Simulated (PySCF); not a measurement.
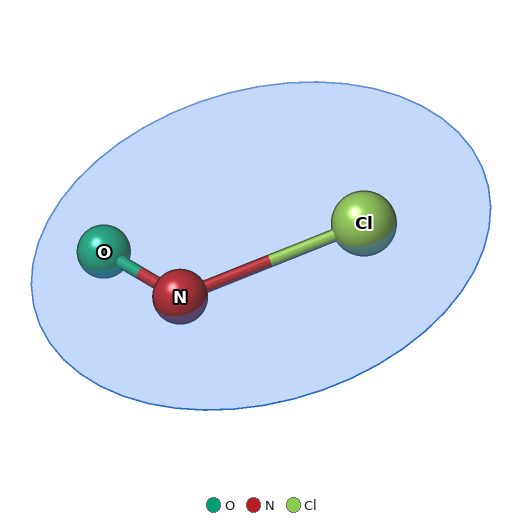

All proper rotation axes (lines) and mirror planes (discs) of the structure are drawn in. Depth is shown by fading: the farther an atom, the more it takes the colour of the background. The computed structure is the end point of a PBE0-D3(BJ)/def2-TZVP optimisation. No frequency run is at hand to confirm it as a minimum.

Question: Name the symmetry elements and the point group.

Answer: It has 1 mirror plane. Point group Cs. The group has 2 operations. The geometry is achiral, and symmetry allows a dipole moment.

Timing: the PBE0-D3(BJ)/def2-TZVP geometry optimisation behind this (3 atoms in its input) took 9 s on one thread of Arm Neoverse V2, with a peak memory of 0.38 GiB. The host was shared, so the time is rough.
